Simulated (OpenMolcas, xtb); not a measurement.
# SiCNCl2 (SMILES N#C[Si](Cl)Cl): methods side by side

SiCNCl2: 5 atoms, total charge 0, spin state doublet. As SMILES, `N#C[Si](Cl)Cl`. Geometry: relaxed at PBE0-D4/def2-TZVP.

```xyz
5

N     1.2016   -1.3213    1.4935
C     0.6798   -0.7110    0.6656
Si   -0.0198    0.1821   -0.7798
Cl   -1.9529   -0.3973   -0.9979
Cl    0.1411    2.1738   -0.4228
```

Quantity: the energy change with the N1–C2 bond stretched from 1.153 to 1.730 Å, in eV. The values are calculated.

| level | kind | program | value (eV) | less CCSD(T)/def2-SVP |
| --- | --- | --- | --- | --- |
| GFN1-xTB | semi-empirical | xtb | 5.85 | +1.27 |
| UHF/def2-SVP | Hartree–Fock | OpenMolcas | 4.52 | -0.06 |
| USVWN5/def2-SVP | LDA | OpenMolcas | 6.02 | +1.44 |
| UBLYP/def2-SVP | GGA | OpenMolcas | 5.47 | +0.89 |
| UPBE/def2-SVP | GGA | OpenMolcas | 5.61 | +1.03 |
| U-r2SCAN/def2-SVP | meta-GGA | OpenMolcas | 5.61 | +1.03 |
| UM06-L/def2-SVP | meta-GGA | OpenMolcas | 5.75 | +1.17 |
| UB3LYP/def2-SVP | global hybrid | OpenMolcas | 5.87 | +1.29 |
| ROCCSD(T)/def2-SVP | coupled cluster or CI | OpenMolcas | 4.58 | 0.00 |

ROCCSD(T)/def2-SVP is the highest level here, not the true value. The first shape isn't each level's own minimum. The values span 4.52 to 6.02 eV. Spin contamination of the reference (⟨S²⟩ at least 0.1 too high) touches UHF/def2-SVP, USVWN5/def2-SVP, UBLYP/def2-SVP, UPBE/def2-SVP, U-r2SCAN/def2-SVP, UM06-L/def2-SVP, UB3LYP/def2-SVP.

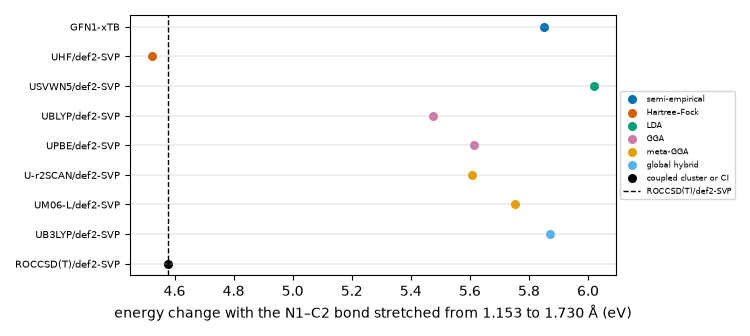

The values of the table, level by level.

Wall times with 5 atoms in the input: OpenMolcas (16 runs), 8.4 to 59 s each. They ran on one thread of various AMD EPYC, Arm Neoverse and Intel Xeon processors. Each time covers all that its run computed. The hosts were shared with other jobs.
